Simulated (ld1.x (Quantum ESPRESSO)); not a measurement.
**Mn: generating and testing a TM potential**

Do these settings give a usable potential? It is generated, then checked for transferability, scattering, ghosts and hardness.

Program: ld1.x (Quantum ESPRESSO) 7.5. Reference atom: LDA (PW92), scalar-relativistic, spherical and spin-unpolarised. All values are calculated.

**1. The design**

Typed settings, in words:

```
element                 : manganese (Mn, Z = 25)
type                    : norm-conserving Troullier–Martins (Kleinman–Bylander form)
frozen core             : [Ar]
valence charge          : 7
reference configuration : 3d5 4s2 4p0
partial waves           : 4s (bound): rc 1.80 bohr; 4p (bound, empty): rc 2.35 bohr; 3d (bound): rc 1.55 bohr
local potential         : the d channel
core correction         : not asked for
```

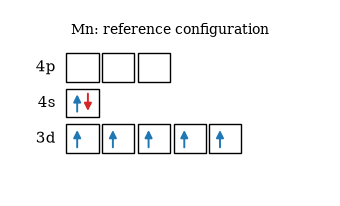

The outer shells as boxes. The arrows follow Hund's rule for the drawing; the calculation itself is spin-unpolarised.

An earlier all-electron run gives the scale for the radii.

All-electron outer shells of the reference configuration (LDA (PW92), scalar-relativistic, ld1.x):

```tsv
shell	level (eV)	outermost node (bohr)	outermost maximum (bohr)
3s	-85.41	0.34	0.74
3p	-54.49	0.31	0.75
3d	-7.01	–	0.75
4s	-5.28	1.06	2.47
4p	-1.47	1.16	3.38
```

**2. Generation**

The input, Mn.in:

```
 &input
   title='Mn', zed=25., rel=1, dft='PW', iswitch=3,
   config='[Ar] 3d5 4s2 4p0',
   nld=3, rlderiv=2.55, eminld=-3.0, emaxld=5.0, deld=0.02
 /
 &inputp
   pseudotype=2, tm=.true., lloc=2,
   nlcc=.false.,
   file_pseudopw='Mn.UPF', file_wfcaegen='ae.wfc', file_wfcncgen='nc.wfc', file_beta='beta', file_chi='chi'
 /
3
4S  1  0   2.00   0.00  1.80  1.80  0.0
4P  2  1   0.00   0.00  2.35  2.35  0.0
3D  3  2   5.00   0.00  1.55  1.55  0.0
 &test
   configts(1)='3d5 4s2 4p0'
 /
```

Started as:

```bash
ld1.x < Mn.in > Mn.out
```

The output, Mn.out (without the banner and most projector matrices):

```text
     Program LD1 v.7.5
     --------------------------- All-electron run ----------------------------

     Mn
     scalar relativistic calculation

     atomic number is 25.00
     dft =PW   lsd =0 sic =0 latt =0  beta=0.20 tr2=1.0E-14
     Exchange-correlation= PW
                           (   1   4   0   0   0   0   0)
     mesh =1187 r(mesh) = 100.09544 a.u. xmin = -7.00 dx = 0.01250
     1 Ry =  13.60569312 eV, c = 137.03599908

     n l     nl                  e(Ry)          e(Ha)          e(eV)
     1 0     1S 1( 2.00)      -471.4646      -235.7323     -6414.6023
     2 0     2S 1( 2.00)       -54.5507       -27.2753      -742.1997
     2 1     2P 1( 6.00)       -46.2867       -23.1433      -629.7626
     3 0     3S 1( 2.00)        -6.2773        -3.1387       -85.4073
     3 1     3P 1( 6.00)        -4.0049        -2.0025       -54.4897
     3 2     3D 1( 5.00)        -0.5152        -0.2576        -7.0091
     4 0     4S 1( 2.00)        -0.3883        -0.1941        -5.2828
     4 1     4P 1( 0.00)        -0.1081        -0.0540        -1.4703

     final scf error:  1.7E-15 reached in  31 iterations

     Etot =   -2312.282994 Ry,   -1156.141497 Ha,  -31460.212834 eV

     Ekin =    2336.655913 Ry,    1168.327956 Ha,   31791.823283 eV
     Encl =   -5524.265963 Ry,   -2762.132982 Ha,  -75161.467427 eV
     Eh   =     974.776183 Ry,     487.388092 Ha,   13262.505612 eV
     Exc  =     -99.449127 Ry,     -49.724563 Ha,   -1353.074302 eV

     normalization and overlap integrals

     s(1S/1S) =  1.000000  <r> =   0.0610  <r2> =    0.0050  r(max) =   0.0400
     s(2S/2S) =  1.000000  <r> =   0.2801  <r2> =    0.0927  r(max) =   0.2331
     s(2P/2P) =  1.000000  <r> =   0.2474  <r2> =    0.0753  r(max) =   0.1885
     s(3S/3S) =  1.000000  <r> =   0.8532  <r2> =    0.8413  r(max) =   0.7361
     s(3P/3P) =  1.000000  <r> =   0.9054  <r2> =    0.9685  r(max) =   0.7547
     s(3D/3D) =  1.000000  <r> =   1.2224  <r2> =    2.0235  r(max) =   0.7547
     s(4S/4S) =  1.000000  <r> =   3.0688  <r2> =   10.9442  r(max) =   2.4747
     s(4P/4P) =  1.000000  <r> =   4.4068  <r2> =   23.2062  r(max) =   3.3825

     ------------------------ End of All-electron run ------------------------

     --------------------- Generating NC pseudopotential ---------------------

      Generating local pot.: lloc=2, matching radius rcloc =   1.5500

      Wfc   4S  rcut= 1.788  Using Troullier-Martins method

      Wfc   4P  rcut= 2.354  Using Troullier-Martins method

     ------------------- End of pseudopotential generation -------------------

     [... the all-electron block is printed once more ...]


     Computing logarithmic derivative in   2.55332
     Computing logarithmic derivative in   2.55332
     Computing the partial wave expansion
     R is outside the sphere for l=    0 j= 0.00
     R is outside the sphere for l=    1 j= 0.00
       no projector for channel:   2

     ---------------------- Testing the pseudopotential ----------------------

     Mn
     scalar relativistic calculation

     atomic number is 25.00   valence charge is  7.00
     dft =PW   lsd =0 sic =0 latt =0  beta=0.20 tr2=1.0E-14
     mesh =1187 r(mesh) = 100.09544 xmin = -7.00 dx = 0.01250

     n l     nl             e AE (Ry)        e PS (Ry)    De AE-PS (Ry)
     3 2     3D   1( 5.00)       -0.51516       -0.51516        0.00000
     1 0     4S   1( 2.00)       -0.38828       -0.38828       -0.00000
     2 1     4P   1( 0.00)       -0.10807       -0.10806       -0.00000

     eps = 8.3E-15  iter = 16

     Etot =   -2312.282994 Ry,   -1156.141497 Ha,  -31460.212834 eV
     Etotps =   -28.834770 Ry,     -14.417385 Ha,    -392.317034 eV

     Ekin =      49.965324 Ry,      24.982662 Ha,     679.812867 eV
     Encl =    -101.277914 Ry,     -50.638957 Ha,   -1377.956219 eV
     Ehrt =      27.327842 Ry,      13.663921 Ha,     371.814235 eV
     Ecxc =      -5.965713 Ry,      -2.982857 Ha,     -81.167666 eV
     Epseu=       1.115691 Ry,       0.557845 Ha,      15.179749 eV

     ---------------------- End of pseudopotential test ----------------------
```

Wall time 1.3 s (1 thread of Neoverse-V2, shared host). (Generation and the later configuration tests together.)

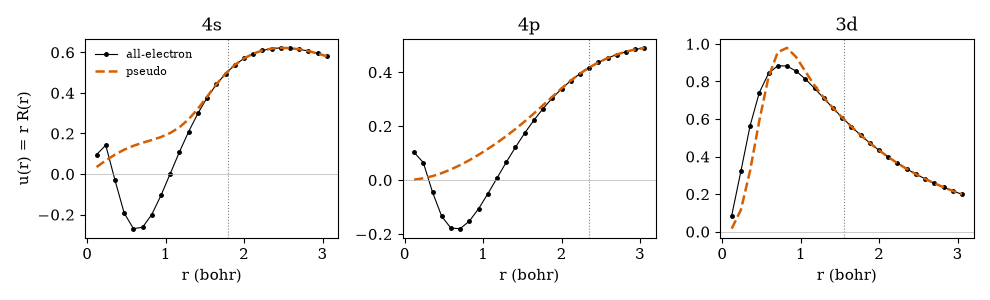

All-electron and pseudo partial waves (4s, 4p, 3d), with the matching radii dotted. The curves join 26 sampled radii, too few to resolve the innermost nodes.

[end of part 1 of 2]
